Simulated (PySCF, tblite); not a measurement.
**C₆H₈BrNSi: geometry, infrared bands and NMR shifts**

Wanted: the infrared bands and NMR shifts of C₆H₈BrNSi (`C=C[Si@@H](/C=C/C#N)CBr`), by calculation.

Computed with tblite 0.8.0 and PySCF 2.14.0, with density-fitted response routines of our own, on a single molecule in the gas phase. Atoms count from 0, in the outputs and in this text.

## Step 1: Starting geometry

17 atoms, charge 0, multiplicity 1; geometry from: force field or distance geometry start.

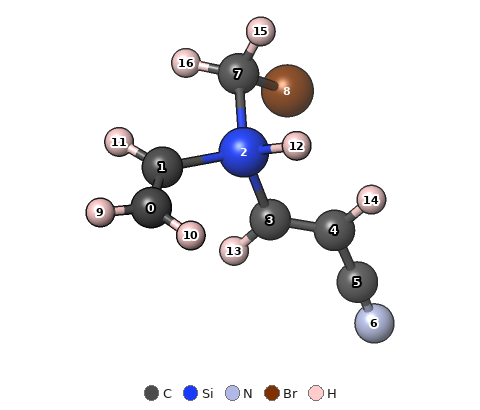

The starting geometry (carbon dark grey, silicon blue, nitrogen light blue, bromine brown, hydrogen pink), atoms numbered.

## Step 2: Optimising the geometry with GFN2-xTB

What the job is given:

```
{"job": {"kind": "relax", "xc": "GFN2-xTB", "basis": "xTB"}, "charge": 0, "multiplicity": 1}
C      2.623500    -1.316200    -0.189000
C      2.040400    -0.255100     0.355000
Si     0.400300     0.386000    -0.109400
C     -0.988100    -0.569400     0.639800
C     -2.137100    -0.609200     0.008500
C     -3.237800    -1.340300     0.543000
N     -4.107100    -1.921600     0.998200
C      0.239200     2.153200     0.548300
Br    -1.561700     2.343100     1.271300
H      3.593400    -1.595800     0.190100
H      2.161200    -1.903000    -0.980900
H      2.580700     0.261100     1.157900
H      0.180900     0.357600    -1.551300
H     -0.874900    -1.107100     1.586900
H     -2.272200    -0.078400    -0.938400
H      0.381200     2.884100    -0.241200
H      0.971100     2.323100     1.350700
```

On the command line:

```console
$ OMP_NUM_THREADS=1 python probes_run.py task.json out
```

This one command runs all jobs of the session in turn.

What it wrote:

```text
step      E/eV     max force
  0    -694.32639    1.801
  1    -694.36203    2.974
  2    -694.40562    1.835
  3    -694.44834    0.894
  4    -694.48247    0.496
  5    -694.54089    0.714
  6    -694.55078    0.364
  7    -694.55810    0.246
  8    -694.56600    0.340
  9    -694.57618    0.296
 10    -694.58160    0.226
 11    -694.58503    0.177
 12    -694.58829    0.188
 13    -694.59166    0.190
 14    -694.59451    0.136
 15    -694.59638    0.096
 16    -694.59787    0.119
 17    -694.59930    0.129
 18    -694.60054    0.107
 19    -694.60164    0.087
 20    -694.60265    0.089
 21    -694.60352    0.098
 22    -694.60422    0.058
 23    -694.60481    0.057
 24    -694.60546    0.078
 25    -694.60633    0.119
 26    -694.60732    0.114
 27    -694.60829    0.074
 28    -694.60917    0.080
 29    -694.61007    0.085
 30    -694.61112    0.108
 31    -694.61235    0.091
 32    -694.61385    0.134
 33    -694.61586    0.182
 34    -694.61852    0.197
 35    -694.62142    0.152
 36    -694.62359    0.103
 37    -694.62500    0.112
 38    -694.62655    0.116
 39    -694.62891    0.183
 40    -694.63183    0.207
 41    -694.63297    0.228
 42    -694.63568    0.116
 43    -694.63680    0.085
 44    -694.63869    0.082
 45    -694.64021    0.103
 46    -694.64211    0.103
 47    -694.64359    0.092
 48    -694.64481    0.103
 49    -694.64617    0.100
 50    -694.64750    0.103
 51    -694.64979    0.127
 52    -694.65208    0.129
 53    -694.65464    0.111
 54    -694.65670    0.096
 55    -694.65903    0.151
 56    -694.66005    0.149
 57    -694.66167    0.082
 58    -694.66245    0.063
 59    -694.66342    0.090
 60    -694.66443    0.093
 61    -694.66569    0.199
 62    -694.66698    0.107
 63    -694.66840    0.100
 64    -694.67001    0.097
 65    -694.67177    0.184
 66    -694.67368    0.225
 67    -694.67560    0.154
 68    -694.67712    0.099
 69    -694.67839    0.092
 70    -694.67963    0.103
 71    -694.68064    0.084
 72    -694.68130    0.059
 73    -694.68167    0.041
 74    -694.68196    0.046
 75    -694.68219    0.048
 76    -694.68238    0.035
 77    -694.68249    0.029
 78    -694.68258    0.027
 79    -694.68272    0.031
 80    -694.68288    0.034
 81    -694.68306    0.033
 82    -694.68324    0.033
 83    -694.68344    0.031
 84    -694.68370    0.040
 85    -694.68401    0.050
 86    -694.68429    0.044
 87    -694.68447    0.026
 88    -694.68457    0.021
 89    -694.68465    0.020
 90    -694.68473    0.021
 91    -694.68485    0.029
 92    -694.68501    0.035
 93    -694.68516    0.031
 94    -694.68528    0.024
 95    -694.68536    0.022
 96    -694.68545    0.021
 97    -694.68558    0.028
 98    -694.68572    0.030
 99    -694.68584    0.028
100    -694.68592    0.021
101    -694.68599    0.022
102    -694.68607    0.025
103    -694.68615    0.019
104    -694.68626    0.023
105    -694.68636    0.024
106    -694.68647    0.023
107    -694.68657    0.035
108    -694.68665    0.022
109    -694.68671    0.014
110    -694.68674    0.011
111    -694.68676    0.010
```

Relaxation path: (not every step is listed)

| step | energy from step 0 (eV) | largest force (eV/Å) |
| --- | --- | --- |
| 0 | 0.0000 | 1.8015 |
| 1 | -0.0356 | 2.9740 |
| 2 | -0.0792 | 1.8353 |
| 3 | -0.1220 | 0.8944 |
| 4 | -0.1561 | 0.4958 |
| 5 | -0.2145 | 0.7140 |
| 6 | -0.2244 | 0.3639 |
| 7 | -0.2317 | 0.2457 |
| 8 | -0.2396 | 0.3397 |
| 17 | -0.2729 | 0.1292 |
| 26 | -0.2809 | 0.1140 |
| 35 | -0.2950 | 0.1523 |
| 44 | -0.3123 | 0.0816 |
| 53 | -0.3283 | 0.1110 |
| 62 | -0.3406 | 0.1075 |
| 71 | -0.3543 | 0.0843 |
| 80 | -0.3565 | 0.0336 |
| 89 | -0.3583 | 0.0195 |
| 98 | -0.3593 | 0.0303 |
| 106 | -0.3601 | 0.0230 |
| 107 | -0.3602 | 0.0353 |
| 108 | -0.3603 | 0.0220 |
| 109 | -0.3603 | 0.0145 |
| 110 | -0.3604 | 0.0114 |
| 111 | -0.3604 | 0.0098 |

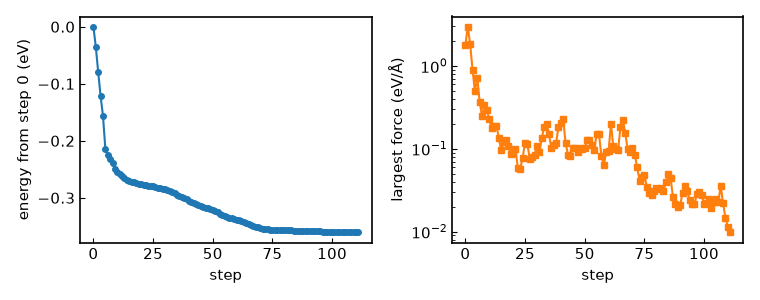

Energy and largest force along the relaxation.

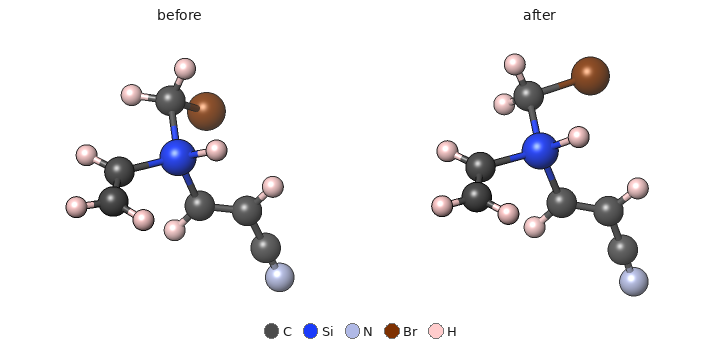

The geometry before (left) and after (right).

Distances of close pairs at the start and the end, largest changes first:

| bond | before (Å) | after (Å) | change (Å) |
| --- | --- | --- | --- |
| C1–Si2 | 1.821 | 1.882 | +0.061 |
| Si2–C3 | 1.844 | 1.889 | +0.045 |
| Si2–C7 | 1.892 | 1.917 | +0.025 |
| C3–C4 | 1.312 | 1.336 | +0.024 |
| C4–C5 | 1.425 | 1.409 | -0.016 |
| C1–H11 | 1.097 | 1.084 | -0.013 |
| C7–H16 | 1.099 | 1.087 | -0.012 |
| C4–H14 | 1.094 | 1.082 | -0.012 |

The end geometry stands in the next job.

## Step 3: Harmonic vibrations with GFN2-xTB

What the job is given:

```
{"job": {"kind": "ir", "xc": "GFN2-xTB", "basis": "xTB"}, "charge": 0, "multiplicity": 1}
C      2.607544    -1.323292    -0.259734
C      2.078396    -0.258320     0.321747
Si     0.394728     0.448182    -0.134622
C     -0.979615    -0.615695     0.605148
C     -2.211748    -0.704817     0.096308
C     -3.212234    -1.496970     0.693839
N     -4.013576    -2.149503     1.191525
C      0.257251     2.182191     0.671249
Br    -1.443692     2.992165     0.151489
H      3.571298    -1.719803     0.019623
H      2.094435    -1.850194    -1.047335
H      2.643976     0.231207     1.105836
H      0.188842     0.606284    -1.578920
H     -0.764466    -1.179989     1.506104
H     -2.509221    -0.171586    -0.797047
H      1.032456     2.866020     0.336040
H      0.258628     2.156150     1.758301
```

What it wrote:

```text
mode    cm-1     km/mol
  1     -32.4      0.13
  2       9.9      0.76
  3      41.2      4.96
  4      74.1      3.94
  5      82.6      6.64
  6      94.8      2.82
  7     140.3      0.67
  8     191.6      0.41
  9     200.2      0.95
 10     273.0      3.52
 11     319.2      3.08
 12     440.1     17.09
 13     469.9      4.43
 14     515.6     31.30
 15     573.2     27.04
 16     620.2     84.81
 17     645.2    159.26
 18     710.2     45.11
 19     722.0     69.42
 20     732.0     17.91
 21     748.8    154.58
 22     804.0     87.36
 23     925.4     13.03
 24     988.4     25.77
 25    1009.4      6.43
 26    1019.8      9.60
 27    1024.7     17.99
 28    1077.6     13.18
 29    1170.1      5.52
 30    1180.3     23.91
 31    1271.3      1.49
 32    1274.9      0.03
 33    1418.1      3.15
 34    1426.1     14.42
 35    1621.3      5.59
 36    1667.4     23.33
 37    2239.9    218.31
 38    2366.7    167.19
 39    3004.5      6.11
 40    3011.9      8.81
 41    3027.3      8.39
 42    3028.7     30.20
 43    3056.4     15.97
 44    3084.0     30.45
 45    3110.6     38.76
```

Which atoms move in the most intense modes:

| cm⁻¹ | km/mol | atoms |
| --- | --- | --- |
| 620 | 84.8 | H12 66 %, H15 11 % |
| 645 | 159.3 | H12 77 % |
| 710 | 45.1 | C7 31 %, Si2 23 %, C1 13 % |
| 722 | 69.4 | H16 25 %, H12 24 %, C7 21 %, H15 20 % |
| 749 | 154.6 | Si2 37 %, C7 16 %, C1 14 % |
| 804 | 87.4 | C3 38 %, Si2 27 %, H13 15 % |
| 2240 | 218.3 | H12 97 % |
| 2367 | 167.2 | C5 60 %, N6 39 % |

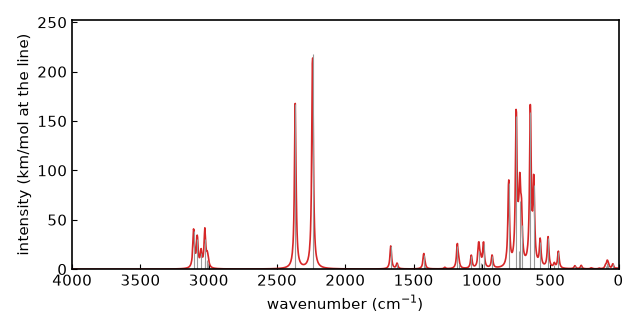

The infrared spectrum from these modes, unscaled. Lines are broadened to a width of 14 cm⁻¹ (Lorentzian).

## Step 4: Shielding tensors: PBE0/pcSseg-1

The job, as its differences from that of step 3:

```diff
@@ -1,2 +1,2 @@
-{"job": {"kind": "ir", "xc": "GFN2-xTB", "basis": "xTB"}, "charge": 0, "multiplicity": 1}
+{"job": {"kind": "nmr", "xc": "PBE0", "basis": "pcSseg-1"}, "charge": 0, "multiplicity": 1}
 C      2.607544    -1.323292    -0.259734
```

With the program's defaults for keys left out, this is: GIAO PBE0/pcSseg-1 NMR shielding, non-relativistic, gas phase.

What it wrote:

```text
coarse grid: 69720 points
cycle   1  E = -3150.6426817777  dE = -2.417e-01  |g| = 8.254e-01  |ddm| = 3.970e+00
cycle   2  E = -3150.5386987977  dE =  1.040e-01  |g| = 9.150e-01  |ddm| = 1.145e+00
cycle   3  E = -3150.6602265330  dE = -1.215e-01  |g| = 4.855e-01  |ddm| = 9.971e-01
cycle   4  E = -3150.7095662151  dE = -4.934e-02  |g| = 7.286e-02  |ddm| = 3.373e-01
cycle   5  E = -3150.7106053044  dE = -1.039e-03  |g| = 1.931e-02  |ddm| = 7.459e-02
cycle   6  E = -3150.7106894961  dE = -8.419e-05  |g| = 9.139e-03  |ddm| = 2.539e-02
cycle   7  E = -3150.7107115254  dE = -2.203e-05  |g| = 1.945e-03  |ddm| = 9.179e-03
cycle   8  E = -3150.7107124186  dE = -8.932e-07  |g| = 4.295e-04  |ddm| = 1.722e-03
final grid: 146216 points
cycle   9  E = -3150.7107677661  dE =  4.005e-08  |g| = 7.618e-04  |ddm| = 2.087e-03
cycle  10  E = -3150.7107673244  dE =  4.417e-07  |g| = 1.587e-03  |ddm| = 1.686e-03
cycle  11  E = -3150.7107678962  dE = -5.718e-07  |g| = 2.068e-04  |ddm| = 1.164e-03
cycle  12  E = -3150.7107679054  dE = -9.200e-09  |g| = 2.955e-05  |ddm| = 1.663e-04
cycle  13  E = -3150.7107679056  dE = -2.310e-10  |g| = 6.138e-06  |ddm| = 3.273e-05
converged SCF energy = -3150.7107679056

GIAO shielding tensors (ppm)
atom      isotropic    diamagn.    paramagn.     s11        s22        s33       span
  0 C       38.258     253.375    -215.117    -91.362     38.695    167.441    258.803
  1 C       49.129     263.082    -213.953    -67.681     43.191    171.877    239.559
  2 Si     376.898     881.520    -504.622    353.305    381.165    396.223     42.918
  3 C       27.120     260.898    -233.778    -96.856      9.068    169.147    266.003
  4 C       59.052     252.897    -193.845    -58.001     74.576    160.582    218.582
  5 C       64.386     258.277    -193.892    -54.882    -46.714    294.754    349.635
  6 N      -53.040     339.326    -392.366   -191.969   -191.326    224.174    416.143
  7 C      162.642     252.609     -89.967    141.489    153.032    193.404     51.915
  8 Br    2453.401    3122.059    -668.658   2100.420   2235.479   3024.305    923.885
  9 H       24.962      27.841      -2.879     21.586     24.472     28.828      7.241
 10 H       25.448      31.969      -6.521     21.093     24.740     30.512      9.419
 11 H       25.435      31.154      -5.719     22.747     24.568     28.991      6.244
 12 H       27.041      30.079      -3.038     23.917     25.984     31.222      7.304
 13 H       24.580      33.101      -8.521     20.547     25.002     28.192      7.645
 14 H       25.544      29.568      -4.024     22.605     24.058     29.968      7.364
 15 H       28.871      29.561      -0.690     21.470     27.839     37.304     15.834
 16 H       29.009      30.438      -1.429     22.518     27.353     37.156     14.637
```

Run time: 86 s. Hardware: 1 thread of Arm Neoverse N1, shared host; peak memory 0.95 GiB.

The references, computed at this level on geometries of the same kind, shield at (ppm): ¹H TMS 31.72, ¹³C TMS 186.9, ²⁹Si TMS 349.2, ¹⁵N NH3 267.7, ⁷⁹Br HBr 2622. Their shielding less the atom's gives the shift. The references are single molecules in the gas phase, so shifts against H2O, NH3, PH3, H3PO4 or CFCl3 are not on the usual liquid scales and can be off by tens of ppm.

| atoms | environment | σ (ppm) | δ (ppm) | δ scaled to CDCl3 |
| --- | --- | --- | --- | --- |
| C3 | alkene CH | 27.1 | 159.8 | 154.1 |
| C0 | terminal =CH2 carbon | 38.3 | 148.7 | 143.2 |
| C1 | alkene CH | 49.1 | 137.8 | 132.6 |
| C4 | alkene CH | 59.1 | 127.9 | 122.9 |
| C5 | nitrile carbon | 64.4 | 122.5 | 117.7 |
| C7 | sp3 CH2 bonded to Br and Si | 162.6 | 24.3 | 6.9 |
| H13 | hydrogen on an alkene CH | 24.58 | 7.14 | 6.83 |
| H9 | hydrogen on a terminal =CH2 carbon | 24.96 | 6.76 | 6.47 |
| H11 | hydrogen on an alkene CH | 25.44 | 6.28 | 6.03 |
| H10 | hydrogen on a terminal =CH2 carbon | 25.45 | 6.27 | 6.02 |
| H14 | hydrogen on an alkene CH | 25.54 | 6.17 | 5.93 |
| H12 | hydrogen on a silicon bonded to 3 C | 27.04 | 4.68 | – |
| H15 | hydrogen on an sp3 CH2 bonded to Br and Si | 28.87 | 2.85 | 2.79 |
| H16 | hydrogen on an sp3 CH2 bonded to Br and Si | 29.01 | 2.71 | 2.66 |
| Si2 | silicon bonded to 3 C, H | 376.9 | -27.7 | – |
| N6 | nitrile nitrogen | -53.0 | 320.8 | – |
| Br8 | bromine bonded to C | 2453 | 169 | – |

The scaled column applies a straight-line fit of computed shieldings to shifts measured in CDCl3, with any fitted terms for Cl, Br or S neighbours (root-mean-square error 0.16 ppm for H, 1.9 ppm for C).

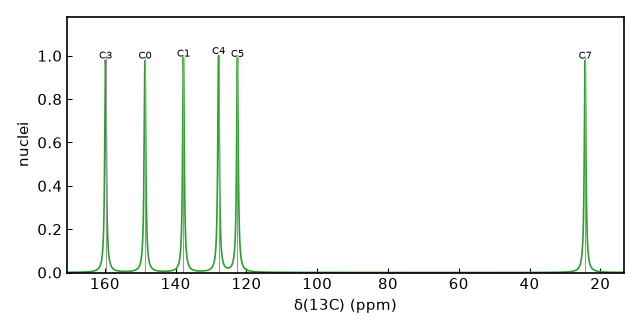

¹³C lines at the computed shifts, without couplings. Lines are broadened to a width of 0.54 ppm (Lorentzian).

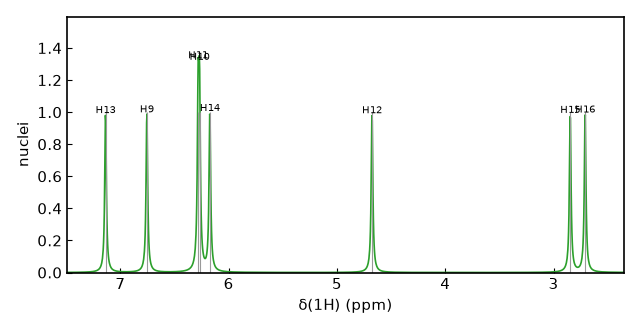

¹H lines at the computed shifts, without couplings. Lines are broadened to a width of 0.02 ppm (Lorentzian).

The run also stored atomic charges by several schemes (e):

| atoms | Mulliken | IAO | Hirshfeld | ESP fit |
| --- | --- | --- | --- | --- |
| C0 | -0.13 | -0.26 | -0.07 | -0.33 |
| C1 | -0.51 | -0.43 | -0.14 | -0.39 |
| Si2 | 0.94 | 0.92 | 0.36 | 0.81 |
| C3 | -0.37 | -0.38 | -0.11 | -0.26 |
| C4 | -0.11 | -0.16 | -0.02 | -0.35 |
| C5 | 0.11 | 0.14 | 0.08 | 0.52 |
| N6 | -0.24 | -0.23 | -0.21 | -0.49 |
| C7 | -0.50 | -0.58 | -0.14 | -0.89 |
| Br8 | -0.18 | -0.05 | -0.04 | -0.03 |

Hirshfeld charges:

C0 -0.07; C1 -0.14; Si2 0.36; C3 -0.11; C4 -0.02; C5 0.08; N6 -0.21; C7 -0.14; Br8 -0.04; H9 0.05; H10 0.05; H11 0.05; H12 -0.07; H13 0.05; H14 0.06; H15 0.05; H16 0.05

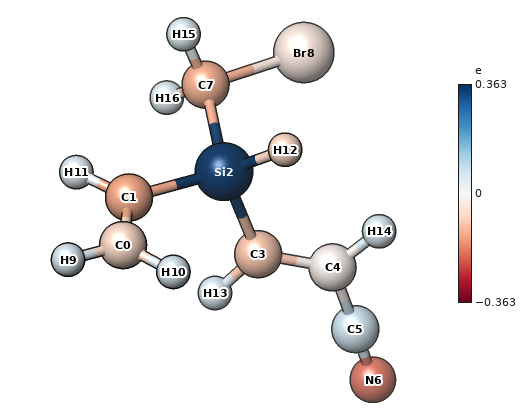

Hirshfeld charges, as colours on the atoms.

Mayer bond orders: C0–C1 1.99, C1–Si2 0.89, Si2–C3 0.87, C3–C4 1.83, C4–C5 1.07, C5–N6 3.00, Si2–C7 0.84, C7–Br8 0.99.

## Step 5: What came out

```
                                 quantity                                               value
strongest single infrared mode (GFN2-xTB)                               2240 cm⁻¹, 218 km/mol
             zero-point energy (GFN2-xTB)                                       73.5 kcal/mol
   ¹³C shifts against TMS (PBE0/pcSseg-1)         159.8, 148.7, 137.8, 127.9, 122.5, 24.3 ppm
    ¹H shifts against TMS (PBE0/pcSseg-1)  7.14, 6.76, 6.28, 6.27, 6.17, 4.68, 2.85, 2.71 ppm
  ²⁹Si shifts against TMS (PBE0/pcSseg-1)                                           -27.7 ppm
   ¹⁵N shifts against NH3 (PBE0/pcSseg-1)                                           320.8 ppm
  ⁷⁹Br shifts against HBr (PBE0/pcSseg-1)                                             169 ppm
```

Relaxing lowered the energy by 0.360 eV in 111 steps; the close pair that moved most is C1–Si2, from 1.821 to 1.882 Å. The lowest mode is imaginary (32i cm⁻¹), so the xTB geometry is not a minimum. The strongest single mode, at 2240 cm⁻¹, moves mainly H12. Unscaled tight-binding wavenumbers are off by several per cent, some by more. Its intensities can rank the bands wrongly. C7 stands next to heavy halogen, whose spin-orbit shielding this run leaves out, so the computed shift lies too far downfield, most of all for carbon beside Br or I. At PBE0/pcSseg-1: The widest tensor belongs to Br8: span 924 ppm, with a paramagnetic part of -669 ppm. Spin-orbit coupling is left out, which matters for shieldings and couplings at and beside the heavy atoms.
